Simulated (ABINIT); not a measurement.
# Band-structure run, with input and output: Hf$_{2}$Pd$_{2}$Se$_{2}$Br$_{2}$O$_{3}$ (part 1 of 2)

Hf$_{2}$Pd$_{2}$Se$_{2}$Br$_{2}$O$_{3}$ (11 atoms in the cell), computed with Kohn-Sham DFT of a periodic cell, BLYP, unnamed-code PAW PBE generated set soft_1, frozen core (ABINIT 10.8.3).

The structure was built on a prototype by a generator; it need not be a known phase. The run did not end well.

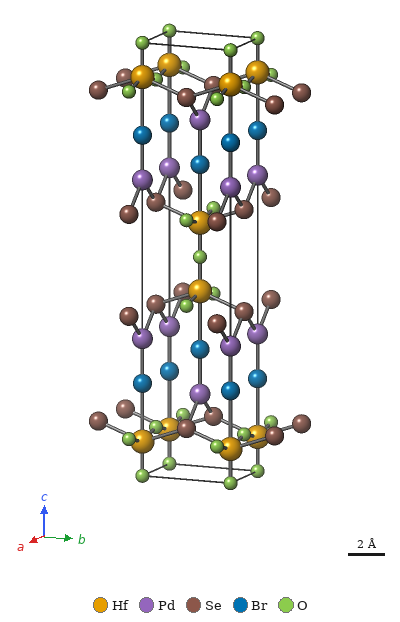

Figure 1. The input geometry (ball-and-stick view of the cell 2 times as large as that of the calculation, set on its symmetry axes, seen slightly off an axis; bonded neighbours outside the cell are drawn too). An atom can appear more than once, as a periodic image.

**Input**
```
# Datasets: ground state, then fixed potential
ndtset 2

# Pseudopotentials
pp_dirpath "./"
pseudos "Hf.GGA_PBE-dft_soft_1.xml, Pd.GGA_PBE-dft_soft_1.xml, Se.GGA_PBE-dft_soft_1.xml, Br.GGA_PBE-dft_soft_1.xml, O.GGA_PBE-dft_soft_1.xml"

# Structure
acell 12.7131120399 12.7131120399 12.7131120399 Angstrom
rprim
    -0.1488439647     0.2101861442     0.9662645906
     0.1488439647    -0.2101861442     0.9662645906
     0.1488439647     0.2101861442    -0.9662645906
ntypat 5
znucl 72 46 34 35 8
natom 11
typat 1 1 2 2 3 3 4 4 5 5 5
xred
     0.9209500000     0.9209500000     0.0000000000
     0.0790500000     0.0790500000     0.0000000000
     0.6833200000     0.6833200000     0.0000000000
     0.3166800000     0.3166800000     0.0000000000
     0.6177700000     0.1177700000     0.5000000000
     0.3822300000     0.8822300000     0.5000000000
     0.7866000000     0.7866000000     0.0000000000
     0.2134000000     0.2134000000     0.0000000000
     0.9012100000     0.4012100000     0.5000000000
     0.0987900000     0.5987900000     0.5000000000
     0.0000000000     0.0000000000     0.0000000000
chkprim 0
chksymtnons 0
tolsym 1.0e-6

# Plane-wave basis
ecut 18.0
pawecutdg 36.0
pawxcdev 0
pawovlp 30

# Exchange and correlation
ixc -106131

# Bands and occupations
occopt 3
tsmear 0.05 eV

# SCF cycle
nstep 100

# Output
iomode 3
prtwf 0
prteig 0
prtebands 0
enunit 1
prtden1 1

# Dataset 1
kptopt1 1
ngkpt1 6 6 6
nshiftk1 1
shiftk1 0.0 0.0 0.0
nband1 92
tolvrs1 1.0e-9

# Dataset 2: bands along G-X-L-T-W-R-X1-Z-G-Y-S-W
iscf2 -2
getden2 1
nband2 98
nbdbuf2 4
tolwfr2 1.0e-11
kptopt2 -11
ndivsm2 8
prteig2 1
prtvol2 -3
kptbounds2
     0.0000000000     0.0000000000     0.0000000000
    -0.2559321256     0.2559321256     0.2559321256
    -0.4941029073     0.4941029073     0.0177613439
    -0.5000000000     0.5000000000     0.0000000000
    -0.7500000000     0.2500000000     0.2500000000
    -0.5000000000     0.0000000000     0.5000000000
    -0.7440678744    -0.2559321256     0.7440678744
    -0.5000000000    -0.5000000000     0.5000000000
     0.0000000000     0.0000000000     0.0000000000
    -0.2618292183     0.2618292183    -0.2618292183
    -0.5000000000     0.0000000000     0.0000000000
    -0.7500000000     0.2500000000     0.2500000000
```

Run as:
```bash
mpirun --bind-to none -np 4 abinit run.abi > log 2>&1
```

**Output**
```
.Version 10.8.3 of ABINIT
 DATASET    1 : space group Im m m (# 71); Bravais oI (body-center ortho.)
================================================================================
 Values of the parameters that define the memory need for DATASET  1.
     intxc =       0    ionmov =       0      iscf =      17    lmnmax =      40
     lnmax =      10     mgfft =      96  mpssoang =       4    mqgrid =    3001
     natom =      11  nloc_mem =       2    nspden =       1   nspinor =       1
    nsppol =       1      nsym =       8    n1xccc =       1    ntypat =       5
    occopt =       3   xclevel =       2
       mpw =        6141          nfft =      884736          nkpt =          46
Pmy_natom=         3
 PAW method is used; the additional fine FFT grid is defined by:
   mgfftf=       135    nfftf =   2460375
================================================================================
================================================================================

 DATASET    2 : space group Im m m (# 71); Bravais oI (body-center ortho.)
================================================================================
 Values of the parameters that define the memory need for DATASET  2.
     intxc =       0    ionmov =       0      iscf =      -2    lmnmax =      40
     lnmax =      10     mgfft =      96  mpssoang =       4    mqgrid =    3001
     natom =      11  nloc_mem =       2    nspden =       1   nspinor =       1
    nsppol =       1      nsym =       8    n1xccc =       1    ntypat =       5
    occopt =       3   xclevel =       2
       mpw =        6159          nfft =      884736          nkpt =        1158
Pmy_natom=         3
 PAW method is used; the additional fine FFT grid is defined by:
   mgfftf=       135    nfftf =   2460375
================================================================================
================================================================================

--------------------------------------------------------------------------------
------------- Echo of variables that govern the present computation ------------
--------------------------------------------------------------------------------
 -outvars: echo values of preprocessed input variables --------
            acell      2.4024299963E+01  2.4024299963E+01  2.4024299963E+01 Bohr
              amu      1.78490000E+02  1.06420000E+02  7.89600000E+01
                       7.99040000E+01  1.59994000E+01
          chkprim           0
      chksymtnons           0
             ecut      1.80000000E+01 Hartree
           enunit           1
           getden1          0
           getden2          1
             iscf1         17
             iscf2         -2
              ixc     -106131
           jdtset        1    2
           kptopt1          1
           kptopt2        -11
         kptrlatt        6    0    0      0    6    0      0    0    6
          kptrlen1     4.29104647E+01
          kptrlen2     3.00000000E+01
            natom          11
            nband1         92
            nband2         98
           nbdbuf1          0
           nbdbuf2          4
           ndtset           2
           ndivsm1          0
           ndivsm2          8
            ngfft          96      96      96
          ngfftdg         135     135     135
             nkpt1         46
             nkpt2       1158
            nstep         100
             nsym           8
           ntypat           5
           occopt           3
        pawecutdg      3.60000000E+01 Hartree
          pawovlp      3.0000000000E+01
         pawxcdev           0
        prtebands           0
           prteig1          0
           prteig2          1
           prtvol1          0
           prtvol2         -3
            prtwf           0
            rprim     -1.4884396470E-01  2.1018614420E-01  9.6626459060E-01
                       1.4884396470E-01 -2.1018614420E-01  9.6626459060E-01
                       1.4884396470E-01  2.1018614420E-01 -9.6626459060E-01
           shiftk1     0.00000000E+00  0.00000000E+00  0.00000000E+00
           shiftk2     5.00000000E-01  5.00000000E-01  5.00000000E-01
          spgroup          71
           tolsym      1.00000000E-06
           tolvrs1     1.00000000E-09
           tolvrs2     0.00000000E+00
           tolwfr1     0.00000000E+00
           tolwfr2     1.00000000E-11
           tsmear      1.83746611E-03 Hartree
            typat      1  1  2  2  3  3  4  4  5  5  5
           useylm           1
           xangst     -2.5620181737E-16  5.0232036772E-16  2.2626323238E+01
                       2.0254714372E-17  9.0007570903E-19  1.9421367631E+00
                      -4.4869064317E-17 -1.2689512965E-16  1.6788120088E+01
                       4.4784134440E-17  6.2226488983E-17  7.7803399131E+00
                      -2.4917717054E-17  2.6721200004E+00  2.8934275343E+00
                       1.8922699997E+00 -1.7333886370E-16  9.3908024662E+00
                      -1.0128368265E-16  2.7707198813E-17  1.9325550637E+01
                       2.4842601948E-17 -2.6212414833E-17  5.2429093642E+00
                       3.5250283395E-16  2.6721200004E+00  9.8571118370E+00
                       1.8922699997E+00 -4.7000377860E-16  2.4271181635E+00
                       0.0000000000E+00  0.0000000000E+00  0.0000000000E+00
            xcart     -4.8415126779E-16  9.4924792245E-16  4.2757554156E+01
                       3.8275862922E-17  1.7008965826E-18  3.6701065813E+00
                      -8.4790243085E-17 -2.3979704174E-16  3.1724949135E+01
                       8.4629748877E-17  1.1759102195E-16  1.4702711602E+01
                      -4.7087660916E-17  5.0495749764E+00  5.4677856050E+00
                       3.5758720557E+00 -3.2756297936E-16  1.7746044764E+01
                      -1.9139842123E-16  5.2359017472E-17  3.6519997936E+01
                       4.6945713936E-17 -4.9534285134E-17  9.9076628013E+00
                       6.6613381478E-16  5.0495749764E+00  1.8627241764E+01
                       3.5758720557E+00 -8.8817841970E-16  4.5865886042E+00
                       0.0000000000E+00  0.0000000000E+00  0.0000000000E+00
             xred      9.2095000000E-01  9.2095000000E-01  6.9518495839E-18
                       7.9050000000E-02  7.9050000000E-02  3.8440109686E-18
                       6.8332000000E-01  6.8332000000E-01 -3.1458572774E-17
                       3.1668000000E-01  3.1668000000E-01  5.0773671356E-18
                       6.1777000000E-01  1.1777000000E-01  5.0000000000E-01
                       3.8223000000E-01  8.8223000000E-01  5.0000000000E-01
                       7.8660000000E-01  7.8660000000E-01 -2.5142345681E-17
                       2.1340000000E-01  2.1340000000E-01  2.6253024282E-18
                       9.0121000000E-01  4.0121000000E-01  5.0000000000E-01
                       9.8790000000E-02  5.9879000000E-01  5.0000000000E-01
                       0.0000000000E+00  0.0000000000E+00  0.0000000000E+00
            znucl       72.00000   46.00000   34.00000   35.00000    8.00000

================================================================================

 chkinp: Checking input parameters for consistency, jdtset=   1.

 chkinp: Checking input parameters for consistency, jdtset=   2.

================================================================================
== DATASET  1 ==================================================================

--- !DatasetInfo
iteration_state: {dtset: 1, }
dimensions: {natom: 11, nkpt: 46, mband: 92, nsppol: 1, nspinor: 1, nspden: 1, mpw: 6141, }
cutoff_energies: {ecut:  18.0, pawecutdg:  36.0, }
electrons: {nelect:   1.52000000E+02, charge:   0.00000000E+00, occopt:   3.00000000E+00, tsmear:   1.83746611E-03, }
meta: {optdriver: 0, ionmov: 0, optcell: 0, iscf: 17, paral_kgb: 0, }
...

 Real(R)+Recip(G) space primitive vectors, cartesian coordinates (Bohr,Bohr^-1):
 R(1)= -3.5758721  5.0495750 23.2138304  G(1)=  0.0000000  0.0990182  0.0215389
 R(2)=  3.5758721 -5.0495750 23.2138304  G(2)=  0.1398260  0.0000000  0.0215389
 R(3)=  3.5758721  5.0495750-23.2138304  G(3)=  0.1398260  0.0990182  0.0000000
 Unit cell volume ucvol=  1.6766546E+03 bohr^3
 Angles (23,13,12)=  1.62880123E+02  1.55733478E+02  2.98496447E+01 degrees

 Coarse grid specifications (used for wave-functions):

 getcut: wavevector=  0.0000  0.0000  0.0000  ngfft=  96  96  96
         ecut(hartree)=     18.000   => boxcut(ratio)=   2.09252

 Fine grid specifications (used for densities):

 getcut: wavevector=  0.0000  0.0000  0.0000  ngfft= 135 135 135
         ecut(hartree)=     36.000   => boxcut(ratio)=   2.06510

--- Pseudopotential description ------------------------------------------------
- pspini: atom type   1  psp file is ./Hf.GGA_PBE-dft_soft_1.xml
 Pseudopotential format is: paw10
 basis_size (lnmax)= 10 (lmn_size= 40), orbitals=   0   0   0   1   1   2   2   3   3   3
 Spheres core radius: rc_sph= 2.63805767
 Shapefunction is NUMERIC type: directly read from atomic data file
 Radius for shape functions =  2.63805767
 Compensation charge density is not taken into account in XC energy/potential

- pspini: atom type   2  psp file is ./Pd.GGA_PBE-dft_soft_1.xml
 Pseudopotential format is: paw10
 basis_size (lnmax)=  7 (lmn_size= 25), orbitals=   0   0   1   1   2   2   3
 Spheres core radius: rc_sph= 2.63805767
 Shapefunction is NUMERIC type: directly read from atomic data file
 Radius for shape functions =  2.63805767
 Compensation charge density is not taken into account in XC energy/potential

- pspini: atom type   3  psp file is ./Se.GGA_PBE-dft_soft_1.xml
 Pseudopotential format is: paw10
 basis_size (lnmax)=  8 (lmn_size= 30), orbitals=   0   0   1   1   2   2   2   3
 Spheres core radius: rc_sph= 2.63805767
 Shapefunction is NUMERIC type: directly read from atomic data file
 Radius for shape functions =  2.63805767
 Compensation charge density is not taken into account in XC energy/potential

- pspini: atom type   4  psp file is ./Br.GGA_PBE-dft_soft_1.xml
 Pseudopotential format is: paw10
 basis_size (lnmax)=  6 (lmn_size= 18), orbitals=   0   0   1   1   2   2
 Spheres core radius: rc_sph= 2.63805767
 Shapefunction is NUMERIC type: directly read from atomic data file
 Radius for shape functions =  2.63805767
 Compensation charge density is not taken into account in XC energy/potential

- pspini: atom type   5  psp file is ./O.GGA_PBE-dft_soft_1.xml
 Pseudopotential format is: paw10
 basis_size (lnmax)=  5 (lmn_size= 13), orbitals=   0   0   1   1   2
 Spheres core radius: rc_sph= 1.79523982
 Shapefunction is NUMERIC type: directly read from atomic data file
 Radius for shape functions =  1.79523982
 Compensation charge density is not taken into account in XC energy/potential

   5.08828054E+04                                ecore*ucvol(ha*bohr**3)
--------------------------------------------------------------------------------

================================================================================

--- !BeginCycle
iteration_state: {dtset: 1, }
solver: {iscf: 17, nstep: 100, nline: 4, wfoptalg: 10, }
tolerances: {tolvrs: 1.00E-09, }
...
```

The BLYP band structure behind this (11 atoms in its input) was stopped at its time limit on 4 MPI ranks of Arm Neoverse V2.
